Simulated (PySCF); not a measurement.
C$_{2}$H$_{7}$ClOSi$_{3}$

The calculation's input:

```
{"job": {"kind": "nmr", "xc": "PBE0", "basis": "pcSseg-1"}, "charge": 0, "multiplicity": 1}
C      1.987523    -1.795687    -1.598665
C      1.377224    -1.191474    -0.756936
Si     0.474482    -0.213789     0.541322
Si     1.258689     1.917256     0.934207
Cl     0.421001    -1.431406     2.170183
O     -1.056833    -0.038218     0.026699
Si    -2.554415    -0.470080    -0.429586
H      2.514698    -2.333671    -2.334028
H      2.577263     1.872798     1.573864
H      1.409062     2.662466    -0.319800
H      0.382363     2.710798     1.803951
H     -3.023478    -1.530678     0.458388
H     -2.451583    -0.925004    -1.813222
H     -3.316674     0.766219    -0.278542
```

Run with:

```sh
OMP_NUM_THREADS=1 python probes_run.py task.json out
```

Geometry: GFN2-xTB.

All numbers below come from PySCF, PBE0/pcSseg-1, SCF density, gas phase, non-relativistic.

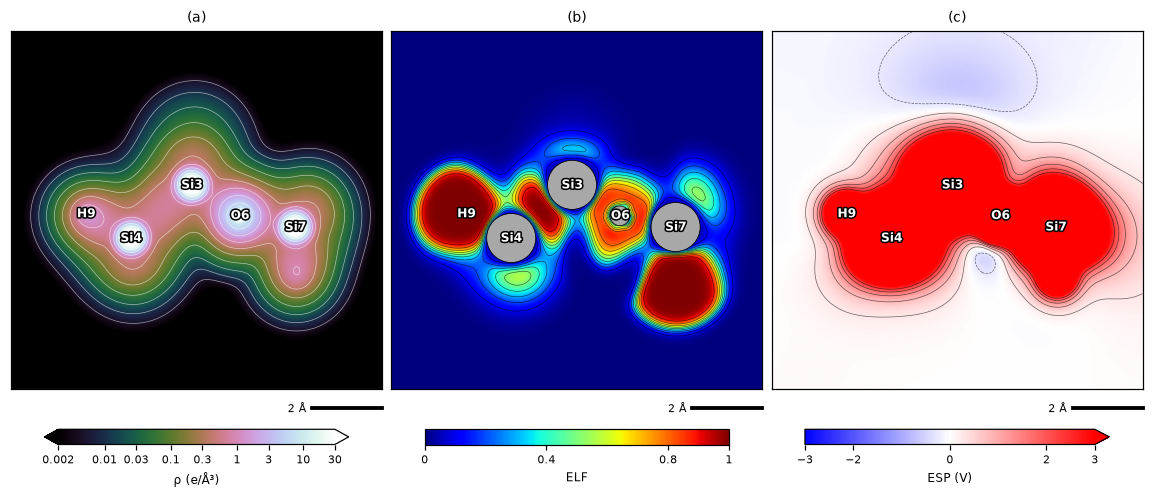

Figure 1. (a) total electron density; (b) ELF; (c) molecular electrostatic potential on the plane of atoms Si4, Si3 and O6. Grey discs cover the atomic cores in the ELF map.

What do the fields say about this system?

Answer.
- Atoms in the plane: Si, O and H.
- Si–O (1.62 Å): ρ is about 1.1 e/Å³ halfway; the ELF peaks at about 0.85 between the atoms: a short, strongly polar bond.
- Si–Si (2.30 Å): ρ is about 0.7 e/Å³ halfway; the ELF peaks at about 1 between the atoms (localised, covalent bonding).
- Si–H (1.47 Å): ρ is about 0.8 e/Å³ halfway; the ELF climbs to about 1 towards the hydrogen, as it does in any bond to H.
- The ELF also peaks beside O6, away from the bonds: lone-pair regions.
- In this plane, outside the dense part of the molecule, the potential is most negative (−0.7 V) near Cl5, which lies off the plane.

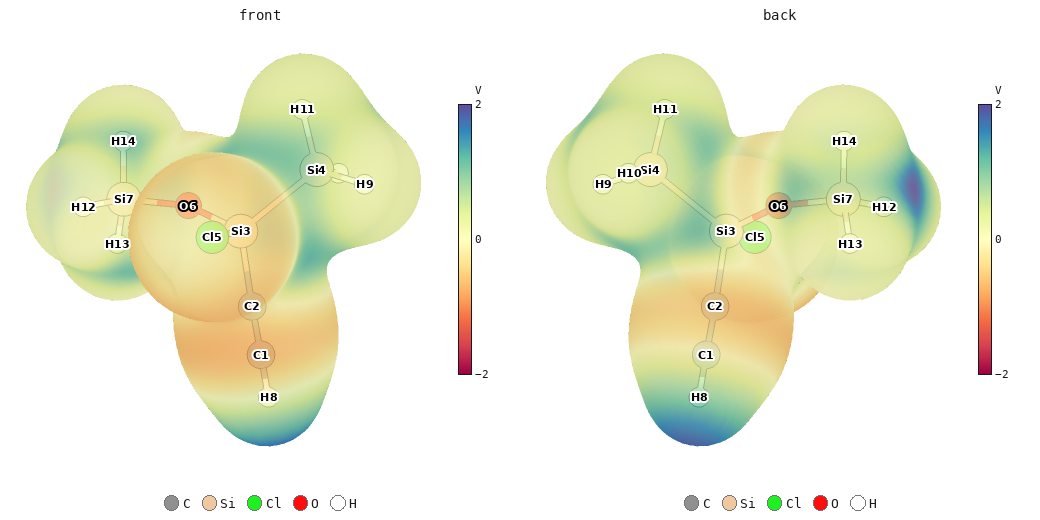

Figure 2. The molecular electrostatic potential painted on the density surface at 0.002 e/bohr³, seen from the front and from behind; red is negative and blue positive.

Describe the electrostatic potential map.

Answer. The most negative region (about −0.7 V) lies over C1 and C2, the most positive (about +1.8 V) over Si7 and H8.

The PBE0/pcSseg-1 NMR shielding run behind this (14 atoms in its input) took 67 s of wall time on one thread of Arm Neoverse N1, with a peak memory of 0.96 GiB. The host was shared with other jobs.
